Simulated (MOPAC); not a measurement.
# C3H7FO (SMILES CC(C)(O)F): PM3

What is the vertical ionisation energy of C3H7FO at PM3? 

The calculation is run with MOPAC 23.2.5.

10 further runs of the same task are left out: 3 that didn't finish, 7 set aside as unsound or not needed.

## (1) The molecule

C3H7FO has 12 atoms, charge 0, and is taken as a singlet. As SMILES, `CC(C)(O)F`. Geometry: optimised at PM3. This is one conformer, not always the lowest.

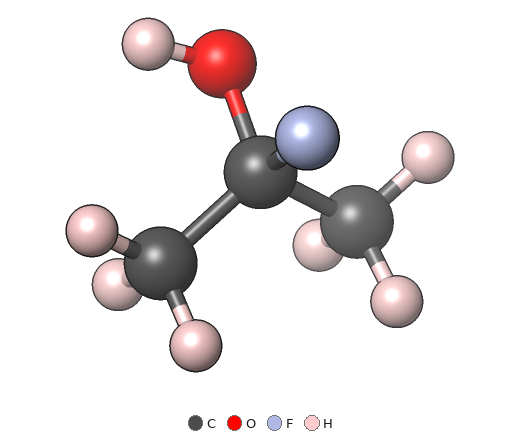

Viewed from a chosen angle; carbon dark grey, oxygen red, fluorine light blue, hydrogen pink.

## (2) The harmonic vibrations at PM3

run.mop reads:

```
PM3 FORCE THERMO SINGLET THREADS=1 AUX(PRECISION=6)
frequencies of C3H7FO
CC(C)(O)F
C     -1.215773 +1     0.358148 +1    -0.198735 +1
C      0.315365 +1     0.189310 +1    -0.250237 +1
C      0.836942 +1    -0.462322 +1     1.041986 +1
O      0.767964 +1    -0.577050 +1    -1.334986 +1
F      0.927691 +1     1.390838 +1    -0.482172 +1
H     -1.508674 +1     0.971726 +1     0.662032 +1
H     -1.608596 +1     0.846226 +1    -1.100343 +1
H     -1.706697 +1    -0.617690 +1    -0.100577 +1
H      0.603996 +1     0.166158 +1     1.910234 +1
H      1.924499 +1    -0.606949 +1     1.014223 +1
H      0.371649 +1    -1.443503 +1     1.194579 +1
H      0.246859 +1    -0.362373 +1    -2.097632 +1
```

Started as:

```sh
$ mopac run.mop
```

run.out:

```text
MOPAC v23.2.5
PM3 CALCULATION RESULTS
[...]
           Empirical Formula: C3 H7 O F  =    12 atoms
      MOLECULAR POINT GROUP   :   C1
[...]
 DIPOLE           X         Y         Z       TOTAL
 POINT-CHG.    -1.361     0.862     0.412     1.663
 HYBRID        -0.648    -0.223     0.110     0.694
 SUM           -2.009     0.639     0.522     2.172
          GRADIENT NORM =   0.10803
[...]
          ZERO POINT ENERGY      63.039 KCAL/MOL
[...]
 FREQUENCY           146.56         C  3 -- H 11         +24.5% (358.4%)      0.3%
[...]
 FREQUENCY           176.10         C  1 -- H  6         +24.4% (294.8%)      0.1%
[...]
 FREQUENCY          3098.96         C  3 -- H 11         +36.6% ( 62.4%)     98.5%
[...]
 FREQUENCY          3186.32         C  3 -- H 10         +28.1% ( 51.0%)     97.2%
[...]
 FREQUENCY          3187.01         C  1 -- H  6         +29.7% ( 52.5%)     97.6%
[...]
 FREQUENCY          3892.41         O  4 -- H 12         +99.2% (100.0%)    100.0%
[...]
   TEMP. (K)   PARTITION FUNCTION   H.O.F.    ENTHALPY  HEAT CAPACITY ENTROPY
                                   KCAL/MOL   CAL/MOLE    CAL/K/MOL  CAL/K/MOL
 298.00  VIB.     0.9559D+01                  2103.6039    15.5878    11.5451
         ROT.     0.8119D+05                   888.2803     2.9808    25.4454
         INT.     0.7761D+06                  2991.8842    18.5686    36.9905
         TRA.     0.6671D+27                  1480.4672     4.9680    38.9784
         TOT.                     -117.711    4472.3514    23.5366    75.9689
 200.00  VIB.     0.3135D+01                   845.3244    10.1057     6.4973
         ROT.     0.4464D+05                   596.1613     2.9808    24.2567
[...]
           FORCE CONSTANT IN CARTESIAN COORDINATES (Millidynes/A)
    ATOM   CHEMICAL       X               Y               Z
   NUMBER   SYMBOL  FORCE CONSTANT  FORCE CONSTANT  FORCE CONSTANT
      1       C        7.674214        8.489030        8.570264
      2       C        8.589939        9.435577        9.949941
      3       C        8.351486        7.882926        8.576960
      4       O        5.006199        7.696337        4.892611
      5       F        2.052341        3.249192        6.060132
      6       H        1.257887        1.822568        3.736490
      7       H        1.376183        4.786998        0.666558
      8       H        1.236687        1.651821        3.899820
      9       H        1.125193        1.781455        3.890266
     10       H        5.430159        0.752789        0.665500
[...]
 * JOB ENDED NORMALLY *
[...]
```

It took 0.16 s on 1 thread of Arm Neoverse V1, shared host.

## (3) The doublet cation: a single-point energy at PM3

mol.mop reads:

```
PM3 DOUBLET 1SCF DISP CHARGE=1 AUX(PRECISION=6) THREADS=1


C     -1.215773 +1     0.358148 +1    -0.198735 +1
C      0.315365 +1     0.189310 +1    -0.250237 +1
C      0.836942 +1    -0.462322 +1     1.041986 +1
O      0.767964 +1    -0.577050 +1    -1.334986 +1
F      0.927691 +1     1.390838 +1    -0.482172 +1
H     -1.508674 +1     0.971726 +1     0.662032 +1
H     -1.608596 +1     0.846226 +1    -1.100343 +1
H     -1.706697 +1    -0.617690 +1    -0.100577 +1
H      0.603996 +1     0.166158 +1     1.910234 +1
H      1.924499 +1    -0.606949 +1     1.014223 +1
H      0.371649 +1    -1.443503 +1     1.194579 +1
H      0.246859 +1    -0.362373 +1    -2.097632 +1
```

Started as:

```sh
$ mopac mol.mop
```

mol.out:

```text
MOPAC v23.2.5
PM3 CALCULATION RESULTS
[...]
           Empirical Formula: C3 H7 O F  =    12 atoms
      MOLECULAR POINT GROUP   :   C1
[...]
     SCF FIELD WAS ACHIEVED
[...]
                              SUM =        150.96086 KCAL/MOL = FINAL HEAT OF FORMATION
          TOTAL ENERGY            =      -1186.96493 EV
          ELECTRONIC ENERGY       =      -3862.33644 EV
          CORE-CORE REPULSION     =       2675.37151 EV
          COSMO AREA              =        112.91 SQUARE ANGSTROMS
          COSMO VOLUME            =        100.40 CUBIC ANGSTROMS
          IONIZATION POTENTIAL    =         18.358565 EV
          ALPHA SOMO LUMO (EV)    =        -18.365 -5.806
          BETA  SOMO LUMO (EV)    =        -18.359-10.915
          NO. OF ALPHA ELECTRONS  =         16
          NO. OF BETA  ELECTRONS  =         15
          MOLECULAR WEIGHT        =         78.0861         POINT GROUP:  C1
[...]
                             CARTESIAN COORDINATES
   1    C       -1.215773000     0.358148000    -0.198735000
   2    C        0.315365000     0.189310000    -0.250237000
   3    C        0.836942000    -0.462322000     1.041986000
   4    O        0.767964000    -0.577050000    -1.334986000
   5    F        0.927691000     1.390838000    -0.482172000
   6    H       -1.508674000     0.971726000     0.662032000
   7    H       -1.608596000     0.846226000    -1.100343000
   8    H       -1.706697000    -0.617690000    -0.100577000
   9    H        0.603996000     0.166158000     1.910234000
  10    H        1.924499000    -0.606949000     1.014223000
  11    H        0.371649000    -1.443503000     1.194579000
  12    H        0.246859000    -0.362373000    -2.097632000
[...]
              NET ATOMIC CHARGES AND DIPOLE CONTRIBUTIONS
  ATOM NO.   TYPE          CHARGE      No. of ELECS.   s-Pop       p-Pop
    1          C          -0.159324        4.1593     1.15463     3.00469
    2          C           0.145209        3.8548     1.22528     2.62951
    3          C          -0.160524        4.1605     1.15061     3.00991
    4          O           0.311543        5.6885     1.79633     3.89213
    5          F          -0.061307        7.0613     1.78898     5.27233
    6          H           0.136011        0.8640     0.86399
    7          H           0.091161        0.9088     0.90884
    8          H           0.096704        0.9033     0.90330
    9          H           0.124617        0.8754     0.87538
   10          H           0.101575        0.8984     0.89842
   11          H           0.094986        0.9050     0.90501
   12          H           0.279348        0.7207     0.72065
 DIPOLE           X         Y         Z       TOTAL
 POINT-CHG.    -0.989    -2.737    -2.062     3.567
 HYBRID        -0.378    -0.000    -0.535     0.655
 SUM           -1.367    -2.737    -2.596     4.013
[...]
                    (S**2)  =    0.752807
[...]
 * JOB ENDED NORMALLY *
[...]
```

It took 0.04 s on 1 thread of Arm Neoverse V1, shared host.

## (4) Outcome

At PM3:

| quantity | value |
| --- | --- |
| run 2, PM3: heat of formation | -117.7 kcal/mol |
| run 2, PM3: lowest harmonic wavenumber | 147 cm⁻¹ |
| run 2, PM3: highest harmonic wavenumber | 3892 cm⁻¹ |
| run 2, PM3: zero-point energy | 263.8 kJ/mol |
| doublet cation: total energy | -43.62016 Eh |
| doublet cation: HOMO energy (over α and β) | -18.36 eV |
| doublet cation: heat of formation | 151.0 kcal/mol |
| doublet cation: ⟨S²⟩ | 0.753 |
| vertical ionisation energy (to the doublet cation) | 11.651 eV |

In words: The vertical ionisation energy comes to 11.65 eV (1124 kJ/mol). All 30 modes (run 2, PM3) are real, so the shape is a minimum at this level.
